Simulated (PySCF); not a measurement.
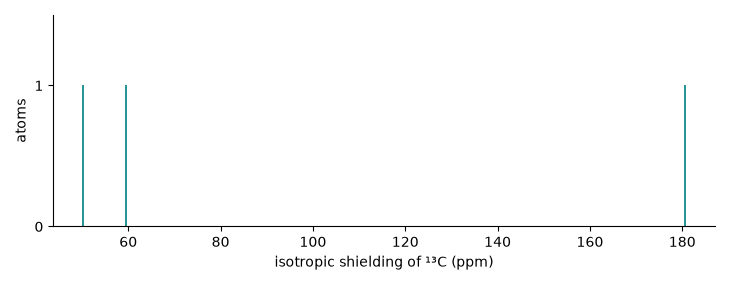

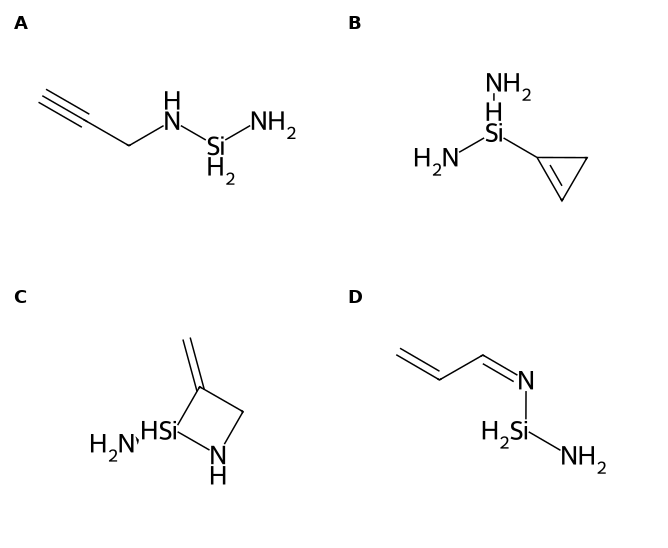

The sticks are computed shieldings of one of the molecules, for one fixed geometry (GFN2-xTB) with near-equal lines merged to their mean. Low shielding means a high chemical shift. Method: GIAO PBE0/pcSseg-1 NMR shielding, non-relativistic, gas phase (PySCF 2.14.0).

Match the spectrum to a structure.

B, `N[SiH](N)C1=CC1`. Its 3 C atoms give lines at 50.2, 59.6, 180.5 ppm.

The geometry is semi-empirical. Around Si such bond lengths and angles can be off by a tenth of an ångström or more and by several degrees, and values that hang on the shape move with them.

Run times: 4 timed runs behind this (PBE0/pcSseg-1 NMR shielding; inputs of 14 atoms) needed 29 to 38 s of wall time each, on one thread of Arm Neoverse N1. The hosts were shared, so the times are rough.
